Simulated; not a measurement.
A series of calculations on CH$_{6}$O$_{2}$SSi

## 1. Relaxation

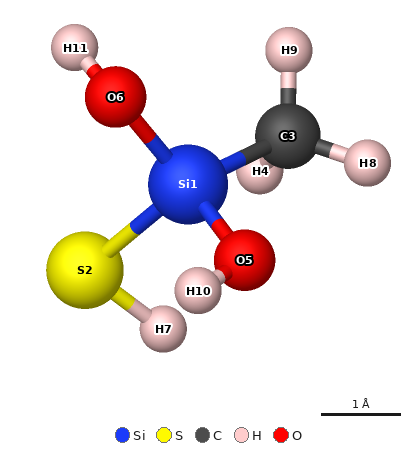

This is the input geometry for a relaxation of CH$_{6}$O$_{2}$SSi. The picture is a ball-and-stick view, seen from a free direction.

The run was meant to prepare an end point of a later path (reaction) calculation, from a guessed geometry; whether the relaxed structure still is that end point isn't judged here.

Level of theory: RKS B3LYP-D4/6-31G*.

The input:
```yaml
crystal:
  periodic: [false, false, false]
  atoms:
    - { symbol: Si, position_ang: [-0.402217, 0.093873, 0.275452] }
    - { symbol: S, position_ang: [1.029386, 1.517264, 1.049405] }
    - { symbol: C, position_ang: [0.656312, -0.835677, -0.933945] }
    - { symbol: H, position_ang: [1.595759, -0.303473, -0.837546] }
    - { symbol: O, position_ang: [-1.658489, 0.812052, -0.516536] }
    - { symbol: O, position_ang: [-1.029412, -0.732042, 1.566566] }
    - { symbol: H, position_ang: [1.389569, 1.968067, -0.175557] }
    - { symbol: H, position_ang: [0.285676, -0.784984, -1.960414] }
    - { symbol: H, position_ang: [0.812558, -1.885272, -0.665088] }
    - { symbol: H, position_ang: [-2.257317, 1.33898, 0.034272] }
    - { symbol: H, position_ang: [-0.421925, -1.188888, 2.163389] }
basis:
  gaussian: { orbitals: "6-31G*" }
hamiltonian:
  xc: b3lyp
  dispersion: d4
relax:
  f_tol: 0.03
  max_steps: 50
```

Launched with:
```bash
dft run input.yaml --threads 2 --pin off --max-ram 3072MiB --backend cpu --events-out ev --progress --plain --runs-dir out
```

Q: Where does the relaxation end?

A: H4 moves most after the best rigid fit: 1.02 Å. Largest moves by element: H 1.02 Å, S 0.33 Å, O 0.15 Å, C 0.08 Å, Si 0.06 Å. Among the contacts that change: C3–H4 1.084 → 1.095 Å, Si1–S2 2.162 → 2.170 Å, Si1–C3 1.857 → 1.862 Å, Si1–O6 1.656 → 1.660 Å. Bond angles that change, for instance: S2–Si1–C3 100.7° → 111.3°, Si1–C3–H4 101.0° → 110.9°, C3–Si1–O5 109.8° → 105.7°. Among other motions, groups turn about Si1–C3 by about 55°. The energy falls by 5.82 kcal/mol in 12 accepted moves (16 points after the start). Largest force component: 0.54 eV/Å at the start, 0.0097 eV/Å at the end. The line search rejected the trial steps at points 3, 7, 10, 15 of the run, counted from 0.

Step by step:

```csv
step,"E − E(0), kcal/mol","largest force component, eV/Å",note
0,0.00,0.5371,
1,-3.29,0.4043,
2,-3.94,0.4058,
3,-3.43,0.7960,rejected
4,-4.02,1.0336,
5,-4.58,0.0305,
6,-4.77,0.0826,
7,-4.63,0.5191,rejected
8,-4.94,0.0778,
9,-5.11,0.1821,
10,-5.09,0.4288,rejected
11,-5.30,0.1016,
12,-5.45,0.0797,
13,-5.59,0.1602,
14,-5.76,0.1235,
15,-5.06,0.4864,rejected
16,-5.82,0.0097,
```

The structure at the end:

```xyz
11

Si   -0.3507    0.1216    0.2547
S     0.9183    1.4952    1.3550
C     0.6261   -0.8410   -1.0046
H     1.1061   -0.1693   -1.7247
O    -1.5463    0.8834   -0.5930
O    -1.0771   -0.7949    1.4332
H     1.6188    1.9349    0.2877
H    -0.0436   -1.5065   -1.5599
H     1.4052   -1.4477   -0.5321
H    -2.1467    1.4323   -0.0681
H    -0.5102   -1.1081    2.1517
```

The end point in the same view:

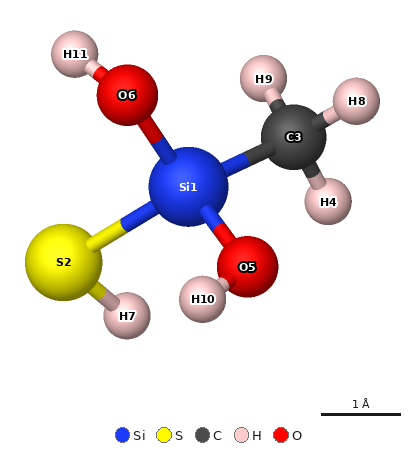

## 2. Relaxation

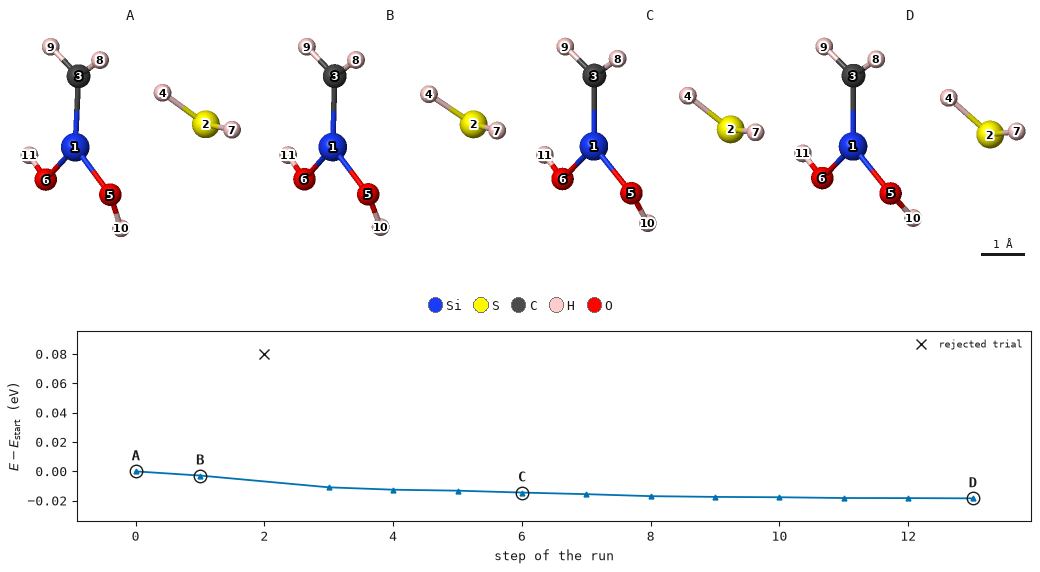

Frames of a relaxation of CH6O2SSi, marked on the history of the run. The picture is a ball-and-stick view, seen at a tilt.

The run was meant to prepare an end point of a later path (reaction) calculation, from a guessed geometry; whether the relaxed structure still is that end point isn't judged here.

All numbers below come from RKS B3LYP-D4/6-31G*. Settings: no spin polarisation; force threshold 0.03 eV/Å; at most 50 steps.

Describe the path.

Answer. After 12 accepted moves (13 points after the start) the energy has fallen by 0.018 eV. The largest force component goes from 0.16 to 0.025 eV/Å. The line search rejected the trial step at point 2 of the run, counted from 0. H10 moves most after the best rigid fit: 0.40 Å. By element the largest moves are H 0.40 Å, S 0.27 Å, C 0.12 Å, O 0.09 Å, Si 0.06 Å. Near-neighbour distances that change, for instance: S2–H4 1.367 → 1.362 Å, Si1–O6 1.645 → 1.649 Å. Among other motions, groups turn about Si1–O5 by about 20°. From step 0 to 1: S2 moves most (0.19 Å), energy −0.003 eV. From step 1 to 6: H10 moves most (0.23 Å), energy −0.012 eV. From step 6 to 13: H10 moves most (0.18 Å), energy −0.004 eV.

Limits of the set-up: the start holds two separate molecules, 2.4 Å apart at their closest, whose relative position is a soft coordinate.

## 3. Path

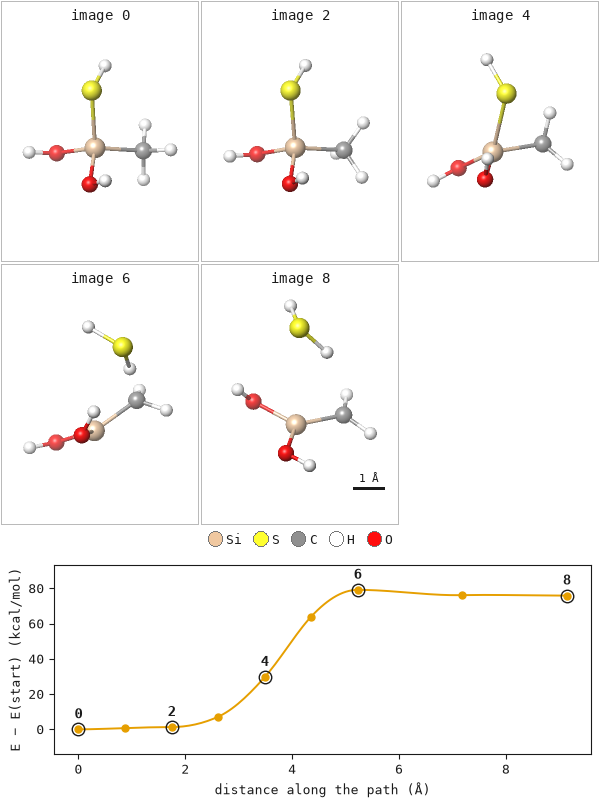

NEB run on CH₆O₂SSi. Images are numbered from 0 (start) to 8 (end). A ball-and-stick model, seen from a free direction.

Method: RKS B3LYP-D4/6-31G*. Settings: 7 movable images; climbing image; force threshold 0.05 eV/Å; iteration limit 60; starting path through a guess of the saddle point.

Read off the barrier and say what moves.

Answer. The highest point, image 6, lies 79.2 kcal/mol above the start and 3.3 kcal/mol above the end; the end is at +75.9 kcal/mol relative to the start. Breaking: C–H (1.10 → 2.66 Å), S–Si (2.17 → 3.54 Å). Forming: H–S (3.51 → 1.36 Å). The band converged in 23 iterations, with a climbing image at the top.

Cost: 6.4 min on 2 threads of Intel(R) Xeon(R) Platinum 8488C (Sapphire Rapids), on a shared host, peak memory 0.23 GiB.
